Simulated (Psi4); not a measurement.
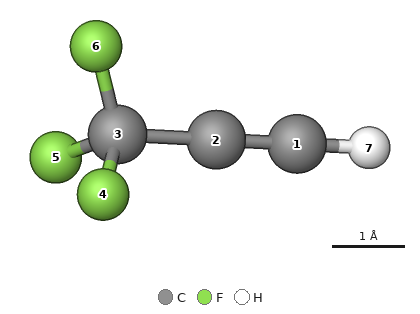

The structure as given in the input (ball-and-stick view, seen at a tilt; atoms are numbered from 1 in the order of the input). Bond lengths as drawn: C–C 1.20 to 1.46 Å, C–F 1.34 Å and C–H 1.07 Å.

## Single-point calculation, with input and output: C$_{3}$HF$_{3}$ (charge +1)

The run: single-point calculation of C$_{3}$HF$_{3}$, charge +1, multiplicity 2. Method and program: B2PLYP/cc-pVDZ, UKS (Psi4 1.11).

The geometry is that of the parent species in another charge or spin state. The geometry comes from this level: PBE0-D4/def2-TZVP.

### The input (job.py)
```python
import psi4

psi4.set_memory('2200 MB')
psi4.set_num_threads(1)
psi4.core.set_output_file('psi4.out', False)

mol = psi4.geometry("""
1 2
C      1.240120    -1.224310     0.056870
C      0.389860    -0.384860     0.017830
C     -0.649470     0.641190    -0.029790
F     -1.829820     0.117340    -0.368360
F     -0.353670     1.586810    -0.924540
F     -0.794980     1.236310     1.156350
H      1.997970    -1.972480     0.091640
symmetry c1
""")

psi4.set_options({
    'basis': 'cc-pVDZ',
    'reference': 'uks',
    'puream': True,
    'e_convergence': 1e-09,
    'd_convergence': 1e-08,
    'scf_type': 'pk',
    'dft_radial_points': 99,
    'dft_spherical_points': 590,
    'num_frozen_docc': 6,
    'maxiter': 100,
})

e = psi4.energy("b2plyp", molecule=mol)
print(f'b2plyp energy: {e:.10f} Eh')
```

Hardware: 1 thread of Intel Xeon (Granite Rapids), 32 GiB of memory available, shared host.

Launched with:
```bash
python job.py
```

### What the program printed
```
=> Loading Basis Set <=

    Name: CC-PVDZ
    Role: ORBITAL
    Keyword: BASIS

         ---------------------------------------------------------
                                   SCF
                              UKS Reference
                        1 Threads,   2098 MiB Core
         ---------------------------------------------------------

  ==> Geometry <==

    Molecular point group: c1
    Full point group: C1

    Geometry (in Angstrom), charge = 1, multiplicity = 2:

       Center              X                  Y                   Z               Mass
    ------------   -----------------  -----------------  -----------------  -----------------
         C            1.695493062230    -1.673873889718     0.077751824464    12.000000000000
         C            0.845233062230    -0.834423889718     0.038711824464    12.000000000000
         C           -0.194096937770     0.191626110282    -0.008908175536    12.000000000000
         F           -1.374446937770    -0.332223889718    -0.347478175536    18.998403162730
         F            0.101703062230     1.137246110282    -0.903658175536    18.998403162730
         F           -0.339606937770     0.786746110282     1.177231824464    18.998403162730
         H            2.453343062230    -2.422043889718     0.112521824464     1.007825032230

  Running in c1 symmetry.

  Rotational constants: A =      0.19092  B =      0.09649  C =      0.09649 [cm^-1]
  Rotational constants: A =   5723.49061  B =   2892.59541  C =   2892.58966 [MHz]
  Nuclear repulsion =  231.021486174478355

  Charge       = 1
  Multiplicity = 2
  Electrons    = 45
  Nalpha       = 23
  Nbeta        = 22

  ==> Algorithm <==

  SCF Algorithm Type is PK.
  DIIS enabled.
  MOM disabled.
  Fractional occupation disabled.
  Guess Type is SAD.
  Energy threshold   = 1.00e-09
  Density threshold  = 1.00e-08
  Integral threshold = 1.00e-12

  ==> Primary Basis <==

  Basis Set: CC-PVDZ
    Blend: CC-PVDZ
    Number of shells: 39
    Number of basis functions: 89
    Number of Cartesian functions: 95
    Spherical Harmonics?: true
    Max angular momentum: 2

  ==> DFT Potential <==

   => LibXC <=

    Version 7.1.2

   => Composite Functional: B2PLYP <=

    B2PLYP Double Hybrid Exchange-Correlation Functional

    Deriv               =              1
    GGA                 =           TRUE
    Meta                =          FALSE

    Exchange Hybrid     =           TRUE
    MP2 Hybrid          =           TRUE

   => Exchange Functionals <=

    0.4700     XC_GGA_X_B88

   => Exact (HF) Exchange <=

    0.5300               HF

   => Correlation Functionals <=

    0.7300     XC_GGA_C_LYP

   => MP2 Correlation <=

    0.2700       MP2

   => LibXC Density Thresholds  <==

    XC_GGA_C_LYP:  1.00E-14
    XC_GGA_X_B88:  1.00E-15

   => Molecular Quadrature <=

    Radial Scheme          =       TREUTLER
    Pruning Scheme         =           NONE
    Nuclear Scheme         =       TREUTLER

    Blocking Scheme        =         OCTREE
    BS radius alpha        =              1
    Pruning alpha          =              1
    Radial Points          =             99
    Spherical Points       =            590
    Total Points           =         388270
    Total Blocks           =           2795
    Max Points             =            256
    Max Functions          =             89
    Weights Tolerance      =       1.00E-15

  ==> Integral Setup <==

  Using in-core PK algorithm.
   Calculation information:
      Number of atoms:                   7
      Number of AO shells:              39
      Number of primitives:            137
      Number of atomic orbitals:        95
      Number of basis functions:        89

      Integral cutoff                 1.00e-12
      Number of threads:                 1

  Performing in-core PK
  Using 16044030 doubles for integral storage.
  We computed 282852 shell quartets total.
  Whereas there are 304590 unique shell quartets.

  ==> DiskJK: Disk-Based J/K Matrices <==

    J tasked:                  Yes
    K tasked:                  Yes
    wK tasked:                  No
    Memory [MiB]:              752
    Schwarz Cutoff:          1E-12

  Cached 100.0% of DFT collocation blocks in 0.802 [GiB].

  Minimum eigenvalue in the overlap matrix is 3.0132192149E-04.
  Reciprocal condition number of the overlap matrix is 7.4302172706E-05.
    Using symmetric orthogonalization.

  ==> Pre-Iterations <==

  SCF Guess: Superposition of Atomic Densities via on-the-fly atomic UHF (no occupation information).

   -------------------------
    Irrep   Nso     Nmo
   -------------------------
     A         89      89
   -------------------------
    Total      89      89
   -------------------------

  ==> Iterations <==

                        Total Energy        Delta E     RMS |[F,P]|

   @UKS iter SAD:  -413.10598608094028   -4.13106e+02   0.00000e+00
   @UKS iter   1:  -413.24021281200174   -1.34227e-01   5.31594e-03 ADIIS/DIIS
   @UKS iter   2:  -413.25106590391624   -1.08531e-02   5.47276e-03 ADIIS/DIIS
   @UKS iter   3:  -413.32994040105592   -7.88745e-02   6.54564e-04 ADIIS/DIIS
   @UKS iter   4:  -413.33176595530352   -1.82555e-03   2.06816e-04 ADIIS/DIIS
   @UKS iter   5:  -413.33222628342855   -4.60328e-04   1.01599e-04 ADIIS/DIIS
   @UKS iter   6:  -413.33231026143471   -8.39780e-05   4.04700e-05 DIIS
   @UKS iter   7:  -413.33233118028539   -2.09189e-05   1.06087e-05 DIIS
   @UKS iter   8:  -413.33233249835865   -1.31807e-06   5.03329e-06 DIIS
   @UKS iter   9:  -413.33233260342246   -1.05064e-07   2.21035e-06 DIIS
   @UKS iter  10:  -413.33233263094257   -2.75201e-08   5.26714e-07 DIIS
   @UKS iter  11:  -413.33233263473505   -3.79248e-09   2.42740e-07 DIIS
   @UKS iter  12:  -413.33233263610066   -1.36561e-09   1.41372e-07 DIIS
   @UKS iter  13:  -413.33233263661276   -5.12102e-10   1.07846e-07 DIIS
   @UKS iter  14:  -413.33233263682791   -2.15152e-10   5.57052e-08 DIIS
   @UKS iter  15:  -413.33233263692182   -9.39053e-11   3.64854e-08 DIIS
   @UKS iter  16:  -413.33233263695109   -2.92744e-11   1.66076e-08 DIIS
   @UKS iter  17:  -413.33233263695752   -6.42331e-12   1.13717e-08 DIIS
   @UKS iter  18:  -413.33233263695985   -2.33058e-12   5.50405e-09 DIIS
  Energy and wave function converged.

  ==> Post-Iterations <==

   Electrons on quadrature grid:
      Nalpha   =   22.9999999370 ; deviation = -6.300e-08
      Nbeta    =   21.9999999395 ; deviation = -6.053e-08
      Ntotal   =   44.9999998765 ; deviation = -1.235e-07

   @Spin Contamination Metric:   2.487254870E-03
   @S^2 Expected:                7.500000000E-01
   @S^2 Observed:                7.524872549E-01
   @S   Expected:                5.000000000E-01
   @S   Observed:                5.000000000E-01

    Orbital Energies [Eh]
    ---------------------

    Alpha Occupied:

       1A    -25.631992     2A    -25.627888     3A    -25.622906
       4A    -11.149315     5A    -11.049787     6A    -11.045123
       7A     -1.718041     8A     -1.621962     9A     -1.617224
      10A     -1.302849    11A     -1.120410    12A     -0.975694
      13A     -0.945049    14A     -0.914597    15A     -0.910695
      16A     -0.790037    17A     -0.783838    18A     -0.760123
      19A     -0.746538    20A     -0.744766    21A     -0.731717
      22A     -0.716849    23A     -0.709557

    Alpha Virtual:

      24A     -0.271225    25A     -0.243900    26A     -0.112836
      27A     -0.002066    28A      0.063014    29A      0.070782
      30A      0.080244    31A      0.099016    32A      0.208429
      33A      0.227170    34A      0.244457    35A      0.338154
      36A      0.350533    37A      0.357666    38A      0.437635
      39A      0.450731    40A      0.479368    41A      0.651345
      42A      0.702601    43A      0.704427    44A      0.765699
      45A      0.781442    46A      0.818674    47A      0.898167
      48A      0.945960    49A      0.947275    50A      1.083622
      51A      1.090169    52A      1.105991    53A      1.136461
      54A      1.139829    55A      1.171177    56A      1.175480
      57A      1.182404    58A      1.242965    59A      1.293905
      60A      1.294988    61A      1.326719    62A      1.487575
      63A      1.504369    64A      1.609028    65A      1.715558
      66A      1.719792    67A      1.829653    68A      2.127578
      69A      2.148785    70A      2.260109    71A      2.264043
      72A      2.358648    73A      2.699915    74A      3.001971
      75A      3.442865    76A      3.478735    77A      3.481305
      78A      3.483075    79A      3.488680    80A      3.491765
      81A      3.613777    82A      3.617894    83A      3.619373
      84A      3.859315    85A      3.992693    86A      4.023433
      87A      4.024459    88A      4.051932    89A      4.054784

    Beta Occupied:

       1A    -25.630871     2A    -25.627249     3A    -25.622850
       4A    -11.150069     5A    -11.040462     6A    -11.035997
       7A     -1.716772     8A     -1.619542     9A     -1.616506
      10A     -1.245272    11A     -1.111252    12A     -0.969074
      13A     -0.938410    14A     -0.910223    15A     -0.908972
      16A     -0.780838    17A     -0.777701    18A     -0.742606
      19A     -0.738999    20A     -0.737870    21A     -0.715789
      22A     -0.697672

    Beta Virtual:

      23A     -0.469547    24A     -0.235286    25A     -0.195157
      26A     -0.103960    27A      0.012452    28A      0.071744
      29A      0.079079    30A      0.089657    31A      0.101471
      32A      0.230535    33A      0.244484    34A      0.245944
      35A      0.352816    36A      0.359756    37A      0.364226
      38A      0.453511    39A      0.460925    40A      0.486449
      41A      0.655577    42A      0.741294    43A      0.742720
      44A      0.791372    45A      0.794752    46A      0.833433
      47A      0.900687    48A      0.949592    49A      0.950714
      50A      1.098267    51A      1.098648    52A      1.110626
      53A      1.146660    54A      1.147442    55A      1.183367
      56A      1.183955    57A      1.189133    58A      1.243336
      59A      1.299368    60A      1.299632    61A      1.327966
      62A      1.507479    63A      1.508937    64A      1.613574
      65A      1.720191    66A      1.721204    67A      1.837057
      68A      2.151562    69A      2.152321    70A      2.261122
      71A      2.264398    72A      2.367598    73A      2.700448
      74A      3.010819    75A      3.443814    76A      3.480402
      77A      3.482629    78A      3.483764    79A      3.489932
      80A      3.492416    81A      3.615111    82A      3.619855
      83A      3.620348    84A      3.860464    85A      3.993852
      86A      4.025101    87A      4.025119    88A      4.053063
      89A      4.055250

    Final Occupation by Irrep:
              A
    DOCC [    22 ]
    SOCC [     1 ]
    NA   [    23 ]
    NB   [    22 ]

  @UKS Final Energy:  -413.33233263695985

   => Energetics <=

    Nuclear Repulsion Energy =            231.0214861744783548
    One-Electron Energy =               -1018.7302980154147463
    Two-Electron Energy =                 397.1880518766910768
    DFT Exchange-Correlation Energy =     -22.8115726727145152
    Empirical Dispersion Energy =           0.0000000000000000
    VV10 Nonlocal Energy =                  0.0000000000000000
    Total Energy =                       -413.3323326369598476

  UHF NO Occupations:
  HONO-2 :   21  A 1.9995115
  HONO-1 :   22  A 1.9994759
  HONO-0 :   23  A 1.0000000
  LUNO+0 :   24  A 0.0005241
  LUNO+1 :   25  A 0.0004885
  LUNO+2 :   26  A 0.0001146
  LUNO+3 :   27  A 0.0000773

Computation Completed

Properties will be evaluated at   0.000000,   0.000000,   0.000000 [a0]

Properties computed using the SCF density matrix

 Multipole Moments:

 ------------------------------------------------------------------------------------
     Multipole            Electronic (a.u.)      Nuclear  (a.u.)        Total (a.u.)
 ------------------------------------------------------------------------------------

 L = 1.  Multiply by 2.5417464519 to convert [e a0] to [Debye]
 Dipole X            :         -1.1629839            3.8209523            2.6579684
 Dipole Y            :          1.1409004           -3.7721937           -2.6312933
 Dipole Z            :         -0.0372008            0.1752039            0.1380031
 Magnitude           :                                                    3.7426655

 ------------------------------------------------------------------------------------

	total time  =         18 seconds =       0.30 minutes

   => Loading Basis Set <=

    Name: (CC-PVDZ AUX)
    Role: RIFIT
    Keyword: DF_BASIS_MP2

	 --------------------------------------------------------
	                          DF-MP2
	      2nd-Order Density-Fitted Moller-Plesset Theory
	              UMP2 Wavefunction,   1 Threads

	 --------------------------------------------------------

	 --------------------------------------------------------
	                 NBF =    89, NAUX =   350
	 --------------------------------------------------------
	   CLASS    FOCC     OCC    AOCC    AVIR     VIR    FVIR
	   ALPHA       6      23      17      66      66       0
	    BETA       6      22      16      67      67       0
	 --------------------------------------------------------

	-----------------------------------------------------------
	 ==================> DF-MP2 Energies <====================
	-----------------------------------------------------------
	 Reference Energy          =    -413.3323326369598476 [Eh]
	 Singles Energy            =      -0.0000000000000000 [Eh]
	 Same-Spin Energy          =      -0.2921838822582197 [Eh]
	 Opposite-Spin Energy      =      -0.7783932449289275 [Eh]
	 Correlation Energy        =      -1.0705771271871471 [Eh]
	 Total Energy              =    -414.4029097641470116 [Eh]
	-----------------------------------------------------------
	 ================> DF-SCS-MP2 Energies <==================
	-----------------------------------------------------------
	 SCS Same-Spin Scale       =       0.3333333333333333 [-]
	 SCS Opposite-Spin Scale   =       1.2000000000000000 [-]
	 SCS Same-Spin Energy      =      -0.0973946274194066 [Eh]
	 SCS Opposite-Spin Energy  =      -0.9340718939147129 [Eh]
	 SCS Correlation Energy    =      -1.0314665213341194 [Eh]
	 SCS Total Energy          =    -414.3637991582939435 [Eh]
	-----------------------------------------------------------

    B2PLYP Energy Summary
    ---------------------
    DFT Reference Energy                  =  -413.3323326369598476
    Scaled MP2 Correlation                =    -0.2890558243405297
    @Final double-hybrid DFT total energy =  -413.6213884613003984

	total time  =          0 seconds =       0.00 minutes
```

### Standard output
```
b2plyp energy: -413.6213884613 Eh
```

### Results in brief

```tsv
quantity	value
outcome	converged
total energy	−413.621388 hartree
SCF energy	−413.332333 hartree
basis functions	89
⟨S²⟩	0.752
wall time	20 s
peak memory	1.2 GiB
```
